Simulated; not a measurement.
## Molecular dynamics, with input and output: SiH₆O (part 1 of 4)

System: SiH₆O.
Method: RKS PBE/cc-pVDZ.

It belongs to a series of runs on one base structure; here: dynamics from the highest image of the converged band. Figures and captions count atoms from 1; the log counts them from 0 in places.

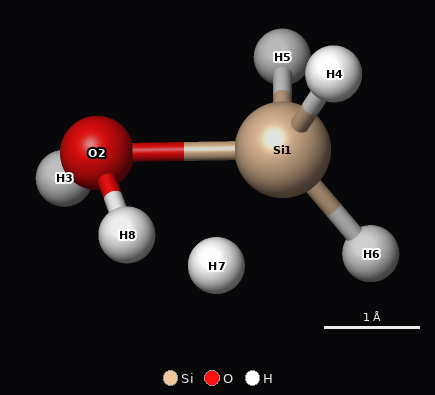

Fig. 1: The structure as given in the input (ball-and-stick view, seen at a tilt; atoms are numbered from 1 in the order of the input). Bond lengths as drawn: H–O 0.98 to 1.16 Å, H–Si 1.50 to 1.53 Å and O–Si 1.96 Å.

**Summary**

| quantity | value |
| --- | --- |
| outcome | finished |
| mean temperature over the second half | 1650 K |
| trajectory | 200 steps, 100 fs |
| ensemble | nve |
| temperature in the input | 100.0 K |
| time step | 0.5 fs |
| potential energy (last step) | −10014.7950 eV |
| mean-field energy (last step) | −10014.7950 eV |
| largest force (length of the vector) (last step) | 1.708 eV/Å |
| hardware | 1 thread of AMD EPYC (Zen 3), 192 GiB of memory available, shared host |
| wall time | 3.8 min |
| peak memory | 0.12 GiB |

**Remarks**

So short a trajectory is not equilibrated.

**Input**
```yaml
crystal:
  periodic: [false, false, false]
  atoms:
    - { symbol: Si, position_ang: [0.067888, -0.081841, -0.004295] }
    - { symbol: O, position_ang: [0.13435, -0.232809, 1.946881] }
    - { symbol: H, position_ang: [-0.745803, -0.332674, 2.376115] }
    - { symbol: H, position_ang: [1.312361, 0.492932, -0.625175] }
    - { symbol: H, position_ang: [-0.864963, 1.117173, 0.183266] }
    - { symbol: H, position_ang: [-0.729095, -0.977641, -0.92462] }
    - { symbol: H, position_ang: [0.94911, -1.554297, 0.502586] }
    - { symbol: H, position_ang: [0.606551, -1.200243, 1.513144] }
basis:
  gaussian: { orbitals: cc-pVDZ }
hamiltonian:
  xc: pbe
md:
  timestep: 0.5
  n_steps: 200
  ensemble: nve
  temperature: 100.0
  initial_velocities: maxwell_boltzmann
  seed: 7920
```

Run as:
```bash
dft run input.yaml --threads 1 --pin off --max-ram 2048MiB --backend cpu --events-out ev --progress --plain --runs-dir out
```

**What the program printed**
```
Engine: dft, x86_64-unknown-linux-gnu
Functional definition: PBE
  parameter kappa = 0.804
  parameter beta = 0.06672455060314922
  exchange = pbe_x(kappa = kappa, mu = beta*pi^2/3)
  correlation = pbe_c(beta = beta)
721 factors; their error is unknown
mean field evaluation 1: about -10009.9884 eV, gradient 4.5e1 eV
mean field evaluation 2: about -9994.0522 eV, gradient 1.0e2 eV
mean field evaluation 4: about -10013.6350 eV, gradient 2.7e0 eV
mean field evaluation 8: about -10013.6644 eV, gradient 2.8e-2 eV
mean field evaluation 16: about -10013.6415 eV, gradient 5.7e-5 eV
mean field -10013.64149221 eV, -367.9945373486 hartree, gradient 5.7e-5 eV, S^2 0.000000; 0 other end points of the search recorded, 0 dependent functions left out
the calculation of the forces begins
reference -10013.64152483 eV, -367.9945385474 hartree; 14, 14 occupied and 48, 48 virtual orbitals, 721 factors
md step     0: t =     0.00 fs  T =   100.0 K  F+E_penalty+E_count = -10013.64149221 eV  E_kin = 0.077556 eV  conserved = -10013.56393621 eV  (23 SCF iters)
these checks for a lower state are left out or cut short: starts, cluster_reference, orbital_swaps, neighbouring_geometries, increment
721 factors; their error is unknown
mean field -10013.63980508 eV, -367.9944753478 hartree, gradient 1.1e-5 eV, S^2 0.000000; 0 other end points of the search recorded, 0 dependent functions left out
the calculation of the forces begins
reference -10013.63983770 eV, -367.9944765465 hartree; 14, 14 occupied and 48, 48 virtual orbitals, 721 factors
md step     1: t =     0.50 fs  T =    97.8 K  F+E_penalty+E_count = -10013.63980508 eV  E_kin = 0.075875 eV  conserved = -10013.56393049 eV  (27 SCF iters)
[... from here on the SCF iterations and repeated set-up lines of each step are left out, up to the last step ...]
md step     2: t =     1.00 fs  T =    91.8 K  F+E_penalty+E_count = -10013.63511013 eV  E_kin = 0.071208 eV  conserved = -10013.56390225 eV  (27 SCF iters)
md step     3: t =     1.50 fs  T =    82.6 K  F+E_penalty+E_count = -10013.62787734 eV  E_kin = 0.064023 eV  conserved = -10013.56385407 eV  (27 SCF iters)
md step     4: t =     2.00 fs  T =    71.0 K  F+E_penalty+E_count = -10013.61888757 eV  E_kin = 0.055096 eV  conserved = -10013.56379174 eV  (27 SCF iters)
md step     5: t =     2.50 fs  T =    58.6 K  F+E_penalty+E_count = -10013.60914224 eV  E_kin = 0.045419 eV  conserved = -10013.56372311 eV  (27 SCF iters)
md step     6: t =     3.00 fs  T =    46.5 K  F+E_penalty+E_count = -10013.59973698 eV  E_kin = 0.036079 eV  conserved = -10013.56365750 eV  (27 SCF iters)
md step     7: t =     3.50 fs  T =    36.2 K  F+E_penalty+E_count = -10013.59171485 eV  E_kin = 0.028111 eV  conserved = -10013.56360408 eV  (28 SCF iters)
md step     8: t =     4.00 fs  T =    28.8 K  F+E_penalty+E_count = -10013.58592286 eV  E_kin = 0.022353 eV  conserved = -10013.56357030 eV  (21 SCF iters)
md step     9: t =     4.50 fs  T =    24.9 K  F+E_penalty+E_count = -10013.58289585 eV  E_kin = 0.019335 eV  conserved = -10013.56356053 eV  (21 SCF iters)
md step    10: t =     5.00 fs  T =    24.8 K  F+E_penalty+E_count = -10013.58278849 eV  E_kin = 0.019213 eV  conserved = -10013.56357536 eV  (21 SCF iters)
md step    11: t =     5.50 fs  T =    28.1 K  F+E_penalty+E_count = -10013.58536654 eV  E_kin = 0.021755 eV  conserved = -10013.56361154 eV  (22 SCF iters)
md step    12: t =     6.00 fs  T =    34.0 K  F+E_penalty+E_count = -10013.59005700 eV  E_kin = 0.026394 eV  conserved = -10013.56366285 eV  (29 SCF iters)
md step    13: t =     6.50 fs  T =    41.7 K  F+E_penalty+E_count = -10013.59604530 eV  E_kin = 0.032324 eV  conserved = -10013.56372126 eV  (28 SCF iters)
md step    14: t =     7.00 fs  T =    49.8 K  F+E_penalty+E_count = -10013.60240098 eV  E_kin = 0.038623 eV  conserved = -10013.56377830 eV  (27 SCF iters)
md step    15: t =     7.50 fs  T =    57.2 K  F+E_penalty+E_count = -10013.60821134 eV  E_kin = 0.044385 eV  conserved = -10013.56382622 eV  (28 SCF iters)
md step    16: t =     8.00 fs  T =    63.0 K  F+E_penalty+E_count = -10013.61270461 eV  E_kin = 0.048846 eV  conserved = -10013.56385897 eV  (27 SCF iters)
md step    17: t =     8.50 fs  T =    66.4 K  F+E_penalty+E_count = -10013.61534730 eV  E_kin = 0.051475 eV  conserved = -10013.56387272 eV  (25 SCF iters)
md step    18: t =     9.00 fs  T =    67.1 K  F+E_penalty+E_count = -10013.61590553 eV  E_kin = 0.052039 eV  conserved = -10013.56386644 eV  (27 SCF iters)
md step    19: t =     9.50 fs  T =    65.3 K  F+E_penalty+E_count = -10013.61446321 eV  E_kin = 0.050621 eV  conserved = -10013.56384178 eV  (27 SCF iters)
md step    20: t =    10.00 fs  T =    61.4 K  F+E_penalty+E_count = -10013.61139741 eV  E_kin = 0.047595 eV  conserved = -10013.56380284 eV  (27 SCF iters)
md step    21: t =    10.50 fs  T =    56.2 K  F+E_penalty+E_count = -10013.60731607 eV  E_kin = 0.043561 eV  conserved = -10013.56375500 eV  (27 SCF iters)
md step    22: t =    11.00 fs  T =    50.6 K  F+E_penalty+E_count = -10013.60297116 eV  E_kin = 0.039267 eV  conserved = -10013.56370449 eV  (28 SCF iters)
md step    23: t =    11.50 fs  T =    45.8 K  F+E_penalty+E_count = -10013.59916087 eV  E_kin = 0.035504 eV  conserved = -10013.56365710 eV  (28 SCF iters)
md step    24: t =    12.00 fs  T =    42.6 K  F+E_penalty+E_count = -10013.59663683 eV  E_kin = 0.033019 eV  conserved = -10013.56361761 eV  (28 SCF iters)
md step    25: t =    12.50 fs  T =    41.8 K  F+E_penalty+E_count = -10013.59602783 eV  E_kin = 0.032438 eV  conserved = -10013.56358937 eV  (27 SCF iters)
md step    26: t =    13.00 fs  T =    44.1 K  F+E_penalty+E_count = -10013.59778591 eV  E_kin = 0.034212 eV  conserved = -10013.56357431 eV  (28 SCF iters)
md step    27: t =    13.50 fs  T =    49.7 K  F+E_penalty+E_count = -10013.60215479 eV  E_kin = 0.038581 eV  conserved = -10013.56357392 eV  (27 SCF iters)
md step    28: t =    14.00 fs  T =    58.7 K  F+E_penalty+E_count = -10013.60915209 eV  E_kin = 0.045563 eV  conserved = -10013.56358885 eV  (27 SCF iters)
md step    29: t =    14.50 fs  T =    70.8 K  F+E_penalty+E_count = -10013.61855904 eV  E_kin = 0.054939 eV  conserved = -10013.56362044 eV  (27 SCF iters)
md step    30: t =    15.00 fs  T =    85.4 K  F+E_penalty+E_count = -10013.62990630 eV  E_kin = 0.066236 eV  conserved = -10013.56367062 eV  (27 SCF iters)
md step    31: t =    15.50 fs  T =   101.5 K  F+E_penalty+E_count = -10013.64245552 eV  E_kin = 0.078714 eV  conserved = -10013.56374134 eV  (27 SCF iters)
md step    32: t =    16.00 fs  T =   117.8 K  F+E_penalty+E_count = -10013.65518721 eV  E_kin = 0.091355 eV  conserved = -10013.56383248 eV  (27 SCF iters)
md step    33: t =    16.50 fs  T =   132.7 K  F+E_penalty+E_count = -10013.66682424 eV  E_kin = 0.102886 eV  conserved = -10013.56393857 eV  (27 SCF iters)
md step    34: t =    17.00 fs  T =   144.3 K  F+E_penalty+E_count = -10013.67593998 eV  E_kin = 0.111896 eV  conserved = -10013.56404439 eV  (27 SCF iters)
md step    35: t =    17.50 fs  T =   151.0 K  F+E_penalty+E_count = -10013.68121319 eV  E_kin = 0.117092 eV  conserved = -10013.56412142 eV  (27 SCF iters)
md step    36: t =    18.00 fs  T =   151.8 K  F+E_penalty+E_count = -10013.68187174 eV  E_kin = 0.117742 eV  conserved = -10013.56412977 eV  (24 SCF iters)
md step    37: t =    18.50 fs  T =   147.3 K  F+E_penalty+E_count = -10013.67827753 eV  E_kin = 0.114245 eV  conserved = -10013.56403232 eV  (27 SCF iters)
md step    38: t =    19.00 fs  T =   140.0 K  F+E_penalty+E_count = -10013.67242505 eV  E_kin = 0.108602 eV  conserved = -10013.56382322 eV  (27 SCF iters)
md step    39: t =    19.50 fs  T =   134.6 K  F+E_penalty+E_count = -10013.66793220 eV  E_kin = 0.104374 eV  conserved = -10013.56355783 eV  (27 SCF iters)
md step    40: t =    20.00 fs  T =   136.4 K  F+E_penalty+E_count = -10013.66911911 eV  E_kin = 0.105767 eV  conserved = -10013.56335170 eV  (27 SCF iters)
md step    41: t =    20.50 fs  T =   149.5 K  F+E_penalty+E_count = -10013.67924528 eV  E_kin = 0.115921 eV  conserved = -10013.56332441 eV  (27 SCF iters)
md step    42: t =    21.00 fs  T =   174.4 K  F+E_penalty+E_count = -10013.69875119 eV  E_kin = 0.135235 eV  conserved = -10013.56351628 eV  (27 SCF iters)
md step    43: t =    21.50 fs  T =   207.4 K  F+E_penalty+E_count = -10013.72469635 eV  E_kin = 0.160845 eV  conserved = -10013.56385140 eV  (27 SCF iters)
md step    44: t =    22.00 fs  T =   242.1 K  F+E_penalty+E_count = -10013.75191061 eV  E_kin = 0.187725 eV  conserved = -10013.56418544 eV  (27 SCF iters)
md step    45: t =    22.50 fs  T =   271.8 K  F+E_penalty+E_count = -10013.77517512 eV  E_kin = 0.210782 eV  conserved = -10013.56439273 eV  (27 SCF iters)
md step    46: t =    23.00 fs  T =   292.4 K  F+E_penalty+E_count = -10013.79116549 eV  E_kin = 0.226746 eV  conserved = -10013.56441959 eV  (27 SCF iters)
md step    47: t =    23.50 fs  T =   303.1 K  F+E_penalty+E_count = -10013.79933034 eV  E_kin = 0.235046 eV  conserved = -10013.56428477 eV  (27 SCF iters)
md step    48: t =    24.00 fs  T =   306.4 K  F+E_penalty+E_count = -10013.80167294 eV  E_kin = 0.237627 eV  conserved = -10013.56404589 eV  (27 SCF iters)
md step    49: t =    24.50 fs  T =   307.0 K  F+E_penalty+E_count = -10013.80188738 eV  E_kin = 0.238118 eV  conserved = -10013.56376987 eV  (27 SCF iters)
md step    50: t =    25.00 fs  T =   310.5 K  F+E_penalty+E_count = -10013.80430656 eV  E_kin = 0.240790 eV  conserved = -10013.56351693 eV  (27 SCF iters)
md step    51: t =    25.50 fs  T =   321.8 K  F+E_penalty+E_count = -10013.81293030 eV  E_kin = 0.249594 eV  conserved = -10013.56333593 eV  (27 SCF iters)
md step    52: t =    26.00 fs  T =   344.7 K  F+E_penalty+E_count = -10013.83062591 eV  E_kin = 0.267360 eV  conserved = -10013.56326558 eV  (27 SCF iters)
md step    53: t =    26.50 fs  T =   380.6 K  F+E_penalty+E_count = -10013.85850613 eV  E_kin = 0.295172 eV  conserved = -10013.56333449 eV  (27 SCF iters)
md step    54: t =    27.00 fs  T =   428.0 K  F+E_penalty+E_count = -10013.89549265 eV  E_kin = 0.331936 eV  conserved = -10013.56355681 eV  (24 SCF iters)
md step    55: t =    27.50 fs  T =   482.5 K  F+E_penalty+E_count = -10013.93814484 eV  E_kin = 0.374226 eV  conserved = -10013.56391861 eV  (27 SCF iters)
md step    56: t =    28.00 fs  T =   537.2 K  F+E_penalty+E_count = -10013.98096504 eV  E_kin = 0.416611 eV  conserved = -10013.56435408 eV  (27 SCF iters)
md step    57: t =    28.50 fs  T =   583.8 K  F+E_penalty+E_count = -10014.01751899 eV  E_kin = 0.452795 eV  conserved = -10013.56472420 eV  (27 SCF iters)
md step    58: t =    29.00 fs  T =   616.1 K  F+E_penalty+E_count = -10014.04262732 eV  E_kin = 0.477794 eV  conserved = -10013.56483317 eV  (27 SCF iters)
md step    59: t =    29.50 fs  T =   632.7 K  F+E_penalty+E_count = -10014.05525817 eV  E_kin = 0.490724 eV  conserved = -10013.56453377 eV  (27 SCF iters)
md step    60: t =    30.00 fs  T =   640.3 K  F+E_penalty+E_count = -10014.06048073 eV  E_kin = 0.496575 eV  conserved = -10013.56390525 eV  (25 SCF iters)
md step    61: t =    30.50 fs  T =   650.7 K  F+E_penalty+E_count = -10014.06797978 eV  E_kin = 0.504652 eV  conserved = -10013.56332802 eV  (25 SCF iters)
md step    62: t =    31.00 fs  T =   674.5 K  F+E_penalty+E_count = -10014.08635227 eV  E_kin = 0.523111 eV  conserved = -10013.56324112 eV  (24 SCF iters)
md step    63: t =    31.50 fs  T =   713.2 K  F+E_penalty+E_count = -10014.11682399 eV  E_kin = 0.553096 eV  conserved = -10013.56372833 eV  (24 SCF iters)
md step    64: t =    32.00 fs  T =   757.8 K  F+E_penalty+E_count = -10014.15211692 eV  E_kin = 0.587691 eV  conserved = -10013.56442637 eV  (24 SCF iters)
md step    65: t =    32.50 fs  T =   795.3 K  F+E_penalty+E_count = -10014.18169328 eV  E_kin = 0.616814 eV  conserved = -10013.56487937 eV  (25 SCF iters)
md step    66: t =    33.00 fs  T =   817.0 K  F+E_penalty+E_count = -10014.19848569 eV  E_kin = 0.633594 eV  conserved = -10013.56489193 eV  (24 SCF iters)
md step    67: t =    33.50 fs  T =   822.0 K  F+E_penalty+E_count = -10014.20203296 eV  E_kin = 0.637478 eV  conserved = -10013.56455500 eV  (24 SCF iters)
md step    68: t =    34.00 fs  T =   816.5 K  F+E_penalty+E_count = -10014.19735423 eV  E_kin = 0.633279 eV  conserved = -10013.56407562 eV  (24 SCF iters)
md step    69: t =    34.50 fs  T =   810.1 K  F+E_penalty+E_count = -10014.19188575 eV  E_kin = 0.628252 eV  conserved = -10013.56363334 eV  (24 SCF iters)
md step    70: t =    35.00 fs  T =   811.4 K  F+E_penalty+E_count = -10014.19264893 eV  E_kin = 0.629314 eV  conserved = -10013.56333511 eV  (24 SCF iters)
md step    71: t =    35.50 fs  T =   826.8 K  F+E_penalty+E_count = -10014.20445616 eV  E_kin = 0.641226 eV  conserved = -10013.56322978 eV  (22 SCF iters)
md step    72: t =    36.00 fs  T =   858.4 K  F+E_penalty+E_count = -10014.22903620 eV  E_kin = 0.665703 eV  conserved = -10013.56333293 eV  (22 SCF iters)
md step    73: t =    36.50 fs  T =   904.0 K  F+E_penalty+E_count = -10014.26474670 eV  E_kin = 0.701110 eV  conserved = -10013.56363674 eV  (22 SCF iters)
md step    74: t =    37.00 fs  T =   957.6 K  F+E_penalty+E_count = -10014.30673767 eV  E_kin = 0.742640 eV  conserved = -10013.56409731 eV  (23 SCF iters)
md step    75: t =    37.50 fs  T =  1009.8 K  F+E_penalty+E_count = -10014.34774727 eV  E_kin = 0.783141 eV  conserved = -10013.56460643 eV  (22 SCF iters)
md step    76: t =    38.00 fs  T =  1050.8 K  F+E_penalty+E_count = -10014.37991128 eV  E_kin = 0.814937 eV  conserved = -10013.56497434 eV  (22 SCF iters)
md step    77: t =    38.50 fs  T =  1073.8 K  F+E_penalty+E_count = -10014.39774497 eV  E_kin = 0.832770 eV  conserved = -10013.56497536 eV  (22 SCF iters)
md step    78: t =    39.00 fs  T =  1079.2 K  F+E_penalty+E_count = -10014.40147723 eV  E_kin = 0.836976 eV  conserved = -10013.56450142 eV  (22 SCF iters)
md step    79: t =    39.50 fs  T =  1076.2 K  F+E_penalty+E_count = -10014.39841613 eV  E_kin = 0.834664 eV  conserved = -10013.56375227 eV  (22 SCF iters)
md step    80: t =    40.00 fs  T =  1078.6 K  F+E_penalty+E_count = -10014.39976030 eV  E_kin = 0.836546 eV  conserved = -10013.56321386 eV  (22 SCF iters)
md step    81: t =    40.50 fs  T =  1096.3 K  F+E_penalty+E_count = -10014.41348589 eV  E_kin = 0.850210 eV  conserved = -10013.56327571 eV  (22 SCF iters)
md step    82: t =    41.00 fs  T =  1128.2 K  F+E_penalty+E_count = -10014.43880162 eV  E_kin = 0.874957 eV  conserved = -10013.56384440 eV  (22 SCF iters)
md step    83: t =    41.50 fs  T =  1164.3 K  F+E_penalty+E_count = -10014.46745963 eV  E_kin = 0.903007 eV  conserved = -10013.56445216 eV  (22 SCF iters)
md step    84: t =    42.00 fs  T =  1193.6 K  F+E_penalty+E_count = -10014.49043847 eV  E_kin = 0.925724 eV  conserved = -10013.56471452 eV  (22 SCF iters)
md step    85: t =    42.50 fs  T =  1210.9 K  F+E_penalty+E_count = -10014.50368078 eV  E_kin = 0.939102 eV  conserved = -10013.56457859 eV  (24 SCF iters)
md step    86: t =    43.00 fs  T =  1218.4 K  F+E_penalty+E_count = -10014.50914665 eV  E_kin = 0.944926 eV  conserved = -10013.56422077 eV  (24 SCF iters)
md step    87: t =    43.50 fs  T =  1223.0 K  F+E_penalty+E_count = -10014.51235638 eV  E_kin = 0.948511 eV  conserved = -10013.56384515 eV  (24 SCF iters)
md step    88: t =    44.00 fs  T =  1232.3 K  F+E_penalty+E_count = -10014.51928981 eV  E_kin = 0.955712 eV  conserved = -10013.56357819 eV  (24 SCF iters)
md step    89: t =    44.50 fs  T =  1251.8 K  F+E_penalty+E_count = -10014.53431221 eV  E_kin = 0.970844 eV  conserved = -10013.56346868 eV  (24 SCF iters)
md step    90: t =    45.00 fs  T =  1283.9 K  F+E_penalty+E_count = -10014.55927351 eV  E_kin = 0.995749 eV  conserved = -10013.56352424 eV  (24 SCF iters)
md step    91: t =    45.50 fs  T =  1327.5 K  F+E_penalty+E_count = -10014.59329765 eV  E_kin = 1.029558 eV  conserved = -10013.56373948 eV  (24 SCF iters)
md step    92: t =    46.00 fs  T =  1378.1 K  F+E_penalty+E_count = -10014.63287519 eV  E_kin = 1.068782 eV  conserved = -10013.56409368 eV  (24 SCF iters)
md step    93: t =    46.50 fs  T =  1428.3 K  F+E_penalty+E_count = -10014.67227495 eV  E_kin = 1.107749 eV  conserved = -10013.56452557 eV  (24 SCF iters)
md step    94: t =    47.00 fs  T =  1469.6 K  F+E_penalty+E_count = -10014.70463674 eV  E_kin = 1.139735 eV  conserved = -10013.56490129 eV  (23 SCF iters)
md step    95: t =    47.50 fs  T =  1494.6 K  F+E_penalty+E_count = -10014.72415571 eV  E_kin = 1.159137 eV  conserved = -10013.56501895 eV  (24 SCF iters)
md step    96: t =    48.00 fs  T =  1501.4 K  F+E_penalty+E_count = -10014.72916182 eV  E_kin = 1.164455 eV  conserved = -10013.56470720 eV  (24 SCF iters)
md step    97: t =    48.50 fs  T =  1496.3 K  F+E_penalty+E_count = -10014.72451805 eV  E_kin = 1.160503 eV  conserved = -10013.56401543 eV  (24 SCF iters)
md step    98: t =    49.00 fs  T =  1492.2 K  F+E_penalty+E_count = -10014.72060991 eV  E_kin = 1.157288 eV  conserved = -10013.56332240 eV  (23 SCF iters)
md step    99: t =    49.50 fs  T =  1501.6 K  F+E_penalty+E_count = -10014.72766324 eV  E_kin = 1.164554 eV  conserved = -10013.56310937 eV  (24 SCF iters)
md step   100: t =    50.00 fs  T =  1528.3 K  F+E_penalty+E_count = -10014.74882599 eV  E_kin = 1.185314 eV  conserved = -10013.56351207 eV  (24 SCF iters)
md step   101: t =    50.50 fs  T =  1565.4 K  F+E_penalty+E_count = -10014.77823616 eV  E_kin = 1.214050 eV  conserved = -10013.56418609 eV  (24 SCF iters)
md step   102: t =    51.00 fs  T =  1600.4 K  F+E_penalty+E_count = -10014.80590100 eV  E_kin = 1.241231 eV  conserved = -10013.56466973 eV  (24 SCF iters)
md step   103: t =    51.50 fs  T =  1624.2 K  F+E_penalty+E_count = -10014.82443185 eV  E_kin = 1.259667 eV  conserved = -10013.56476523 eV  (24 SCF iters)
```
